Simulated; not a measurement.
# Infrared and Raman lines of ZrSeS

A single layer of ZrSeS with a hexagonal cell, 3.0 Å from its lowest to its highest nuclei, a = 3.656 Å in the plane. Zone-centre modes computed with LDA by linear response (a plane-wave cutoff of 420 eV and 12 × 12 × 1 k-points). Each line is drawn with a width of 6 cm⁻¹, chosen for the plot; the lines are those of transverse modes.

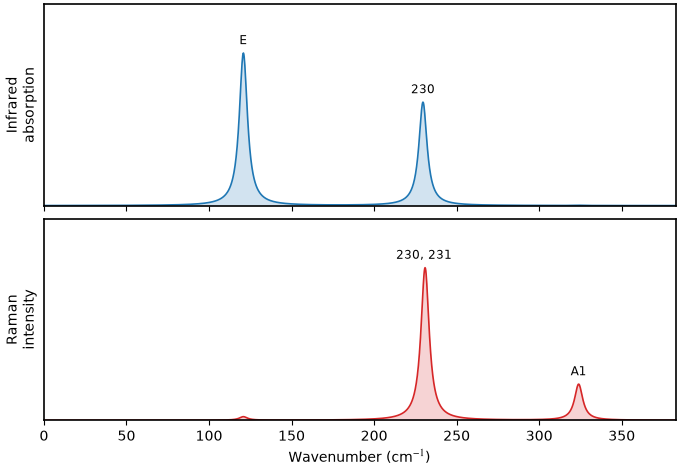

The primitive cell has three atoms, so there are 6 optical modes at the zone centre; they fall on four frequencies. The strongest infrared line is the E one at 120.8 cm⁻¹. In the Raman spectrum the mode at 230.9 cm⁻¹ stands out. The crystal lacks a centre of inversion, which lets modes appear in both spectra: 121 and 230 cm⁻¹.

```
frequency (cm⁻¹)  modes  infrared (strongest = 100)  Raman (strongest = 100)
           120.8      2                         100                      2.4
           229.6      2                          68                      3.1
           230.9      1                           0                      100
           323.9      1                         0.2                       24
```

The run (DFPT phonons and Raman tensors, LDA, ZrSeS, 3 atoms, k-mesh 12×12×1, cutoff 420 eV) took 8.6 min on 8 threads of Arm Neoverse V1, shared host.
